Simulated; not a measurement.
## C (Fd-3m, 2 atoms in the cell) under uniaxial strain along [110]

Wanted: the shifts of the zone-centre modes of C (Fd-3m, 2 atoms in the cell) with strain.

Program: an electronic-structure code. Level of theory: DFT LDA, scalar-relativistic, plane waves, PAW; PAW set soft_1. Results are calculated unless marked as measured.

## Step 1: The starting structure

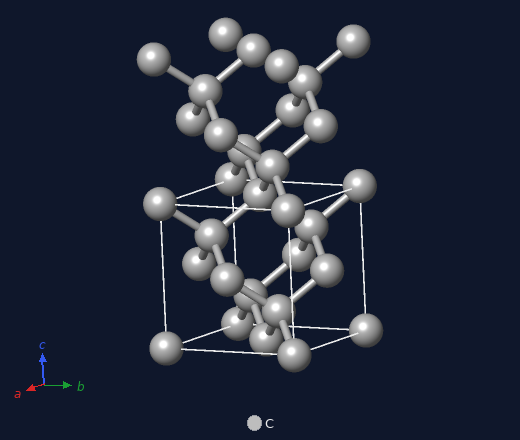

The starting structure, seen slightly off an axis (carbon light grey). 1×1×2 cells are drawn. This picture shows the conventional cell, with its axes. Bonds to atoms that aren't drawn are left out. Some periodic images of atoms are drawn too.

Coordinates:

```cif
data_structure
_symmetry_space_group_name_H-M 'P 1'
_symmetry_Int_Tables_number 1
_cell_length_a 2.5221
_cell_length_b 2.5221
_cell_length_c 2.5221
_cell_angle_alpha 60.000
_cell_angle_beta 60.000
_cell_angle_gamma 60.000
_cell_volume 11.34
loop_
_atom_site_label
_atom_site_type_symbol
_atom_site_fract_x
_atom_site_fract_y
_atom_site_fract_z
_atom_site_occupancy
C1 C 0.50000 0.50000 0.50000 1
C2 C 0.75000 0.75000 0.75000 1
```

## Step 2: A rough relaxation first

The start is far from rest, so a relaxation with loose tolerances brings it close first.

Contents of input.yaml:

```yaml
crystal:
  lattice:
    - [0.0, 1.78337, 1.78337]
    - [1.78337, 0.0, 1.78337]
    - [1.78337, 1.78337, 0.0]
  atoms:
    - { symbol: C, position: [0.5, 0.5, 0.5] }
    - { symbol: C, position: [0.75, 0.75, 0.75] }
kpoints:
  mp_grid: { grid: [10, 10, 10] }
hamiltonian:
  xc: lda
  pseudopotentials: { kind: paw, paw: { folder: soft_1 }, xc_functional: pbe }
scf:
  occupations: { method: gaussian, width: 0.1 }
output:
  forces: true
  stress: true
  eigenvalues: true
relax:
  adjacent_minimum: "off"
  f_tol: 0.05
  max_steps: 80
  cell: { stress_tol: 0.5 }
```

Run with:

```console
> dft run input.yaml --threads 4 --pin off --max-ram 10240MiB --backend cpu --events-out ev --progress --plain --runs-dir out
```

Numbers of over 12 decimals in the logs are rounded to 6 here.

The log of the run:

```text
The last accepted step is kept in <dir> (removed where the run ends without a failure and the disk answers)
Engine: dft, x86_64-unknown-linux-gnu
Pseudopotentials: kind: paw
Pseudopotential: C, paw, valence charge 4, recommended cutoff 420 eV (normal), soft_1/C.paw
Functional definition: SPW92
  exchange = slater_x
  correlation = pw_c
Crystal: 2 atoms, lattice volume = 11.344 Å³
[...]
--- Relaxed structure (3 steps of the walk, 3 accepted, 1 SCFs on fresh bases) ---
  F+E_penalty+E_count = -485.99037661 eV   max|allowed force component| = 1.850e-16 eV/Å   (the final SCF, on the basis selected at the relaxed cell)
  cell:  # Å, volume = 11.0108 Å³
    - [0, 1.765749, 1.765749]
    - [1.765749, 0, 1.765749]
    - [1.765749, 1.765749, 0]
  atoms:
    - { symbol: C, position: [0.5, 0.5, 0.5] }
    - { symbol: C, position: [0.750000, 0.750000, 0.750000] }
[key lines of the parts left out:]
SCF converged after 7 iterations
Free energy (F): -485.990377 eV
Fermi energy:    15.743074 eV
P = ⅓ Tr σ = -0.0150 GPa (-0.150 kbar)
```

Wall time 6.4 s (4 threads of Intel Xeon at 2.50GHz (Skylake/Cascade Lake), shared host); peak memory 0.27 GiB.

Relaxation path:

| step | energy less that of the first step (eV) | largest force component (eV/Å) | pressure (GPa) | volume (Å³) |
| --- | --- | --- | --- | --- |
| 1 | 0.0000 | 0.0000 | -13.21 | 11.34 |
| 2 | -0.0128 | 0.0000 | -5.19 | 11.14 |
| 3 | -0.0155 | 0.0000 | 0.20 | 11.01 |
| 4* | -0.0141 | 0.0000 | -0.01 | 11.01 |

Relaxation steps marked * repeat the geometry before them on a plane-wave basis chosen anew for their cell, so energy and pressure can jump there.

The run keeps the 48 symmetry operations that it works with, so distortions that break them were not tested.

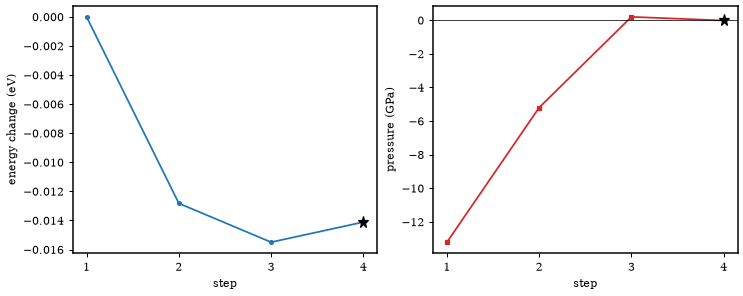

Energy and pressure along the relaxation. Stars mark steps on a basis chosen anew.

| conventional cell, symmetrised | before | after | change |
| --- | --- | --- | --- |
| a (Å) | 3.567 | 3.531 | -1.0 % |
| b (Å) | 3.567 | 3.531 | -1.0 % |
| c (Å) | 3.567 | 3.531 | -1.0 % |
| volume (Å³/atom) | 5.67 | 5.51 | -2.9 % |

The relaxed structure:

```xyz
2
Lattice="0.0000 1.7657 1.7657 1.7657 0.0000 1.7657 1.7657 1.7657 0.0000" Properties=species:S:1:pos:R:3 pbc="T T T"
C     1.7657    1.7657    1.7657
C     2.6486    2.6486    2.6486
```

This step gave:

* pressure: -0.01498 GPa
* gap on the k-mesh: 4.211 eV
* volume per atom: 5.505 Å³

In this step the volume went from 5.67 to 5.51 Å³/atom.

## Step 3: Bringing the structure to rest

The cell and atoms are relaxed, since residual forces and stress would shift the frequencies.

Contents of input.yaml:

```yaml
crystal:
  lattice:
    - [0.0, 1.7657494264, 1.7657494264]
    - [1.7657494264, 0.0, 1.7657494264]
    - [1.7657494264, 1.7657494264, 0.0]
  atoms:
    - { symbol: C, position: [0.5, 0.5, 0.5] }
    - { symbol: C, position: [0.75, 0.75, 0.75] }
kpoints:
  mp_grid: { grid: [12, 12, 12] }
hamiltonian:
  xc: lda
  pseudopotentials: { kind: paw, paw: { folder: soft_1 }, xc_functional: pbe }
scf:
  occupations: { method: gaussian, width: 0.02 }
output:
  forces: true
  stress: true
  eigenvalues: true
  write_density: true
  write_potential: true
  elf: true
  volumetric_format: npy
relax:
  adjacent_minimum: "off"
  f_tol: 0.005
  max_steps: 80
  cell: { stress_tol: 0.05 }
```

The log of the run:

```text
[...]
Crystal: 2 atoms, lattice volume = 11.011 Å³
Basis set: ecut = 420 eV, 181 PW (Γ)
Bands: 8, of which v1, the nominal top of the filled ones, is band 4 counted from 1 (3 counted from 0)
Symmetry: 48 space group operations
[...]
k-points: 72 of 1728
[...]
SCF iter   1: F=—  HF=-486.719976 eV  |F-HF|=—  |Δ(HF+E_count)|=         —  Δρ=1.47e-1  dr2=1.68e0  ethr=3.10e-3  ⟨swp⟩=4.8  Hψ=3712  notcnv=0
[...]
SCF iter   6: F=-485.990475 eV  HF=-485.990475 eV  |F-HF|=1.14e-12  |Δ(HF+E_count)|=   5.41e-9  Δρ=2.46e-7  dr2=1.63e-12  ethr=1.28e-10  ⟨swp⟩=4.9  Hψ=2581  notcnv=0
SCF 1 converged in 6 iterations: F = -485.990475 eV  dr2 = 1.63e-12
[...]
relax step   1: F+E_penalty+E_count = -485.99047453 eV  Δ(F+E_penalty+E_count) = +0.000e0 eV  max|allowed force component| = 1.850e-17 eV/Å  Δτ_max = 0.0000 Å  P = -0.021 GPa  Ω = 11.011 Å³  (6 SCF iters, accepted)
[...]
SCF iter   1: F=—  HF=-485.990475 eV  |F-HF|=—  |Δ(HF+E_count)|=         —  Δρ=2.56e-7  dr2=2.16e-12  ethr=1.77e-8  ⟨swp⟩=3.3  Hψ=5414  notcnv=0
eigensolver tolerance schedule: the retry pair's looser diagonalisation over-reported the residual by 655439.18 of it (diagonalisation noise at an unbounded share of the residual, at the tolerance the schedule requests for it); recorded, not acted on — ethr = c·dr2/N_el stays at c = 1.0e-1
[...]
SCF iter   6: F=-485.990475 eV  HF=-485.990475 eV  |F-HF|=5.68e-14  |Δ(HF+E_count)|=  1.14e-13  Δρ=2.11e-10  dr2=3.35e-18  ethr=1.00e-12  ⟨swp⟩=1.6  Hψ=1561  notcnv=0
SCF 2 converged in 6 iterations: F = -485.990475 eV  dr2 = 3.35e-18
relax step   2: F+E_penalty+E_count = -485.99047453 eV  Δ(F+E_penalty+E_count) = -5.684e-14 eV  max|allowed force component| = 5.782e-18 eV/Å  Δτ_max = 0.0000 Å  P = -0.021 GPa  Ω = 11.011 Å³  stress off target by 2.14e-2 GPa  SCF on the basis re-selected at this cell (its energy is not comparable with the rows above)  (6 SCF iters)
basis re-selected at this cell: Δ(F+E_penalty+E_count) = -5.684e-14 eV, ΔP = +0.000 GPa vs the last step (what re-selecting the basis moved, of the pressure what is left beyond the Pulay correction that the steps carried, after the strain that the cell walked since its last selection, with what the two solves' SCF thresholds leave and, on support functions, any second-order correction that the steps lacked; it is no  [...]
SCF converged after 6 iterations
Free energy (F): -485.990475 eV
[...]
Internal energy: -485.990475 eV  (E = F + TS)
E sigma→0 (E₀):  -485.990475 eV
Fermi energy:    15.738944 eV
[...]
--- Stress (GPa, compression-positive) ---
       -0.021434       0.000000      -0.000000
        0.000000      -0.021434       0.000000
        0.000000      -0.000000      -0.021434
  P = ⅓ Tr σ = -0.0214 GPa (-0.214 kbar)
--- Band table (eV; the first three rows and the last of 72) ---
[...]
--- Relaxed structure (1 steps of the walk, 1 accepted, 1 SCFs on fresh bases) ---
[...]
cell:  # Å, volume = 11.0108 Å³
    - [0.0, 1.7657494264, 1.7657494264]
    - [1.7657494264, 0.0, 1.7657494264]
    - [1.7657494264, 1.7657494264, 0.0]
  atoms:
    - { symbol: C, position: [0.500000, 0.500000, 0.500000] }
    - { symbol: C, position: [0.750000, 0.750000, 0.750000] }
```

It took 5.5 s on 4 threads; peak memory 0.28 GiB; 4.5 s of CPU time.

Little changed from the start: no atom moved by 0.005 Å and no cell edge by 0.1 %.

This step gave:

- pressure: -0.02143 GPa
- gap on the k-mesh: 4.202 eV

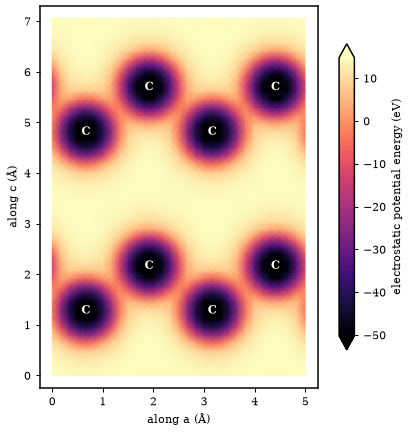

Electrostatic potential energy in the ac plane of a cell with a along [110], b along [-110] and c along [001] of the cube at fractional y = 0.000, with atoms of C within 0.2 Å of it. With pseudopotentials it is smooth inside the atoms' cores, unlike the true potential. The map starts off the cell's origin, so that atoms lie inside it.

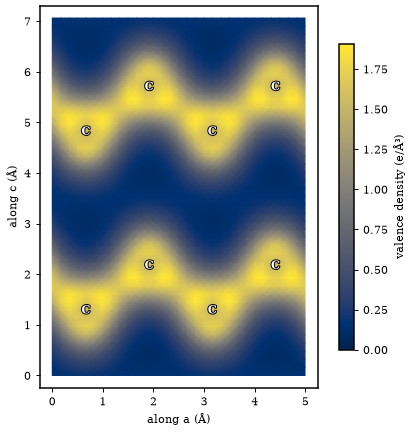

Valence density in the ac plane of a cell with a along [110], b along [-110] and c along [001] of the cube at fractional y = 0.000, with atoms of C within 0.2 Å of it. It is the smooth field of the valence electrons, not physical close to the nuclei. The map starts off the cell's origin, so that atoms lie inside it.

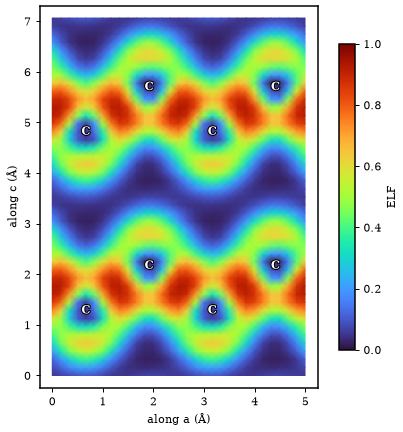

ELF in the ac plane of a cell with a along [110], b along [-110] and c along [001] of the cube at fractional y = 0.000, with atoms of C within 0.2 Å of it. It is the smooth field of the valence electrons, not physical close to the nuclei. The map starts off the cell's origin, so that atoms lie inside it.

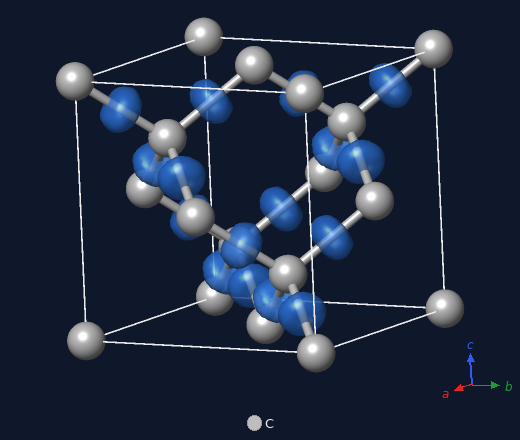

Surface of ELF = 0.85. Bonds to atoms that aren't drawn are left out.

In this step the volume went from 5.51 to 5.51 Å³/atom.

## Step 4: Tight relaxation

Phonons need small forces and stress, so the relaxation is finished with tight tolerances on 12×12×12 k points.

input.yaml, the sections that differ from step 3:

```yaml
scf:
  occupations: { method: fixed }
output:
  forces: true
  stress: true
  eigenvalues: true
relax:
  adjacent_minimum: "off"
  f_tol: 0.001
  max_steps: 60
  cell: { stress_tol: 0.01 }
# crystal, kpoints, hamiltonian: as in step 3
```

The log of the run:

```text
[...]
Crystal: 2 atoms, lattice volume = 11.011 Å³
Basis set: ecut = 420 eV, 181 PW (Γ)
Bands: 8, of which v1, the nominal top of the filled ones, is band 4 counted from 1 (3 counted from 0)
Symmetry: 48 space group operations
[...]
k-points: 72 of 1728
[...]
P = ⅓ Tr σ = -0.0086 GPa (-0.086 kbar)
--- Band table (eV; the first three rows and the last of 72) ---
[...]
--- Relaxed structure (2 steps of the walk, 2 accepted, 1 SCFs on fresh bases) ---
[...]
cell:  # Å, volume = 11.0105 Å³
    - [0, 1.765733, 1.765733]
    - [1.765733, 0, 1.765733]
    - [1.765733, 1.765733, 0]
  atoms:
    - { symbol: C, position: [0.500000, 0.500000, 0.500000] }
    - { symbol: C, position: [0.750000, 0.750000, 0.750000] }
[key lines of the parts left out:]
SCF converged after 4 iterations
Free energy (F): -485.990476 eV
Fermi energy:    13.638634 eV
```

It took 5.7 s on 4 threads; peak memory 0.28 GiB; 5.3 s of CPU time.

Little changed from the start: no atom moved by 0.005 Å and no cell edge by 0.1 %.

This step gave:

```yaml
pressure: -0.008565 GPa
```

The forces vanish by symmetry and the pressure is -0.009 GPa, within the tolerances set. The cell now holds 5.51 Å³/atom.

## Step 5: Zone-centre response at rest

The modes at rest are the reference of the series, and the response to a field gives the dielectric tensor and the Born charges.

input.yaml, the sections that differ from step 4:

```yaml
crystal:
  lattice:
    - [0.0, 1.7657332855, 1.7657332855]
    - [1.7657332855, 0.0, 1.7657332855]
    - [1.7657332855, 1.7657332855, 0.0]
  atoms:
    - { symbol: C, position: [0.5, 0.5, 0.5] }
    - { symbol: C, position: [0.75, 0.75, 0.75] }
output:
  eigenvalues: true
phonons:
  method: dfpt
  dielectric: true
  rigid_motions: translations
# kpoints, hamiltonian, scf: as in step 4
# relax: removed
```

The log of the run:

```text
[...]
Crystal: 2 atoms, lattice volume = 11.010 Å³
Basis set: ecut = 420 eV, 181 PW (Γ), exchange–correlation on 40×40×40 points (8 copies of the dense FFT grid, shifted against one another)
Bands: 8, of which v1, the nominal top of the filled ones, is band 4 counted from 1 (3 counted from 0)
Symmetry: 48 space group operations
k-points: 280 of 1728 (irreducible under 4 space group operations, time reversal used)
[...]
SCF iter   1: F=—  HF=-486.720076 eV  |F-HF|=—  |Δ(HF+E_count)|=         —  Δρ=1.47e-1  dr2=1.69e0  ethr=3.10e-3  ⟨swp⟩=3.9  Hψ=12868  notcnv=0  defer=483
[...]
SCF iter   7: F=-485.990477 eV  HF=-485.990477 eV  |F-HF|=3.35e-11  |Δ(HF+E_count)|=  3.20e-10  Δρ=1.67e-6  dr2=8.37e-11  ethr=1.25e-12  ⟨swp⟩=7.0  Hψ=11725  notcnv=0
SCF 1 converged in 7 iterations: F = -485.990477 eV  dr2 = 8.37e-11
[...]
NSCF: frozen V_eff on 1 k-points
DFPT response loops at Γ: preconditioner auto → none (the input reference at scf.mixing.eps_inf says where Resta's filter doesn't serve); β = 0.50; Broyden in place of MSR1
── the response to a field inside a basis, on 12×12×12 k-points: an SCF that follows is theirs, and a resumed run solves both again ──
Bands: 5, of which v1, the nominal top of the filled ones, is band 4 counted from 1 (3 counted from 0)
k-points: 182 of 1728 (irreducible under 12 space group operations)
[...]
Eigensolver: Dense (182 Hₖ)
SCF iter   1: F=—  HF=-485.993576 eV  |F-HF|=—  |Δ(HF+E_count)|=         —  Δρ=5.69e-4  dr2=4.36e-6  ethr=1.00e-1
[...]
SCF iter   3: F=-485.993579 eV  HF=-485.993579 eV  |F-HF|=1.32e-9  |Δ(HF+E_count)|=   7.79e-7  Δρ=1.03e-5  dr2=1.57e-9  ethr=1.27e-8
SCF 1 converged in 3 iterations: F = -485.993579 eV  dr2 = 1.57e-9
[...]
SCF converged after 7 iterations
Free energy (F): -485.990477 eV
[...]
Internal energy: -485.990477 eV  (E = F + TS)
E sigma→0 (E₀):  -485.990477 eV
Fermi energy:    13.638635 eV
[...]
--- Band table (eV; the first three rows and the last of 280) ---
[...]
--- Phonons (Γ-DFPT): 1 representative perturbation + reference, on 280 of 1728 k-points (Σ response iterations 3) ---
  k mesh reduced under 4 symmetry operations, with k and −k counted as one. Each operation leaves every solved perturbation unchanged. A smaller set is not considered because the run solves the response to a homogeneous field
  ASR residual: 5.994e-4 → 0.000e0 eV/Å²; symmetrization residual: 1.209e-13 eV/Å²
  ASR residual per site (eV/Å²): 5.99e-4 5.99e-4
  Γ frequencies (cm⁻¹): 0.00 0.00 0.00 1322.60 1322.60 1322.60
  ε∞ (high-frequency dielectric tensor):
        5.763965    -0.000000     0.000000
       -0.000000     5.763965     0.000000
        0.000000     0.000000     5.763965
  ε⁰ (static dielectric tensor: ions relaxed, cell fixed):
        5.763965    -0.000000     0.000000
       -0.000000     5.763965     0.000000
        0.000000     0.000000     5.763965
  ε⁰ − ε∞ (ionic part):
        0.000000    -0.000000     0.000000
       -0.000000     0.000000    -0.000000
        0.000000    -0.000000     0.000000
  softest optical mode at Γ: 1322.60 cm⁻¹; the repairs (sum rule, projections) moved no ω² at Γ by more than (3.68 cm⁻¹)²
  Born effective charges Z* (e; rows j = field, columns β = displacement):
    site 0:
         0.00000    0.00000   -0.00000
         0.00000   -0.00000    0.00000
        -0.00000    0.00000   -0.00000
    site 1:
        -0.00000   -0.00000    0.00000
        -0.00000    0.00000   -0.00000
         0.00000   -0.00000    0.00000
  Z* charge neutrality: 3.657e-4 e pre-enforcement
  solved inside a basis spanned on kpoints, on 12×12×12 k-points, its susceptibility summed on 18×18×18: ε∞ is read to err by 1.5e-2, Z* by 4.3e-3 e (field_mesh: kpoints solves on kpoints)
  optical modes at Γ without the LO–TO term, one row a degenerate level:
      ω (cm⁻¹)  modes    IR ((D/Å)²/amu)
       1322.60      3             0.0000
  optical modes at Γ + LO–TO along q̂ = [1.0000, 0.0000, 0.0000]:
      ω (cm⁻¹)  modes    IR ((D/Å)²/amu)
       1322.60      3             0.0000
  optical modes at Γ + LO–TO along q̂ = [0.0000, 1.0000, 0.0000]:
      ω (cm⁻¹)  modes    IR ((D/Å)²/amu)
       1322.60      3             0.0000
  optical modes at Γ + LO–TO along q̂ = [0.0000, 0.0000, 1.0000]:
      ω (cm⁻¹)  modes    IR ((D/Å)²/amu)
       1322.60      3             0.0000
```

The job ended after 31 s (4 threads; peak memory 0.44 GiB).

The column dr2 measures how far the density is from self-consistency, as an energy; F and HF (Harris–Foulkes) agree once it is small.

This step gave:

```
sum-rule residual before enforcement                    : 5.99e-4 eV/Å²
miss of the charge sum rule                             : 3.66e-4 e
estimated error of the dielectric tensor                : 0.01503
estimated error of the Born charges                     : 0.004274 e
point group                                             : m-3m
highest optical mode at the zone centre (no LO-TO term) : 1323 cm⁻¹
lowest optical zone-centre mode                         : 1323 cm⁻¹
mean high-frequency dielectric constant                 : 5.764
largest Born charge (third of the trace)                : 0 e
mean static dielectric constant                         : 5.764
top of the zone-centre spectrum with the field          : 1323 cm⁻¹
```

Patterns of degenerate modes are one choice out of their space. Modes at Γ:

| mode | frequency (cm⁻¹) | symmetry |
| --- | --- | --- |
| 1 | 0.0 | acoustic |
| 2 | 0.0 | acoustic |
| 3 | 0.0 | acoustic |
| 4 | 1322.6 | T2g |
| 5 | 1322.6 | T2g |
| 6 | 1322.6 | T2g |

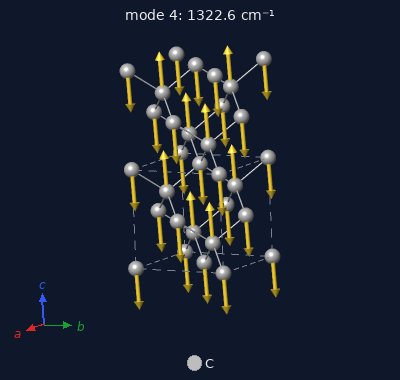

Displacement patterns of mode 4 at Γ; arrows are exaggerated. Bonds to atoms that aren't drawn are left out. 1×1×2 conventional cells are drawn. Some periodic images of atoms are drawn too.

Optical modes at the zone centre, without and with the macroscopic field of the longitudinal modes; each column is sorted by frequency, so a row need not hold one and the same mode. Modes with and without the field, by row:

| rank among optical modes | no field (cm⁻¹) | q along (1, 0, 0) (cm⁻¹) |
| --- | --- | --- |
| 1 | 1323 | 1323 |
| 2 | 1323 | 1323 |
| 3 | 1323 | 1323 |

The Born charge (rows field, columns displacement) vanishes on all sites.

High-frequency dielectric tensor:

```
5.76 0.00 0.00
0.00 5.76 0.00
0.00 0.00 5.76
```

Static dielectric tensor (ions relaxed, fixed cell):

```
5.76 0.00 0.00
0.00 5.76 0.00
0.00 0.00 5.76
```

Before it was imposed, the acoustic sum rule was missed by 6.0e-4 eV/Å² and the charge sum rule by 3.7e-4 e. Small misses are needed for a sound result but don't prove that mesh and cutoff are converged. The lowest optical mode is real, 1323 cm⁻¹.

[end of part 1 of 2]

[Logs are printed without paths, hosts, clocks, repeated set-up lines and the standing remarks that a program may print on its own settings, such as how far it seeks lower states.]

[Hosts, paths, dates, database ids (printed as entryN), source tags and the programs' standing remarks are cut or masked in the printed files.]
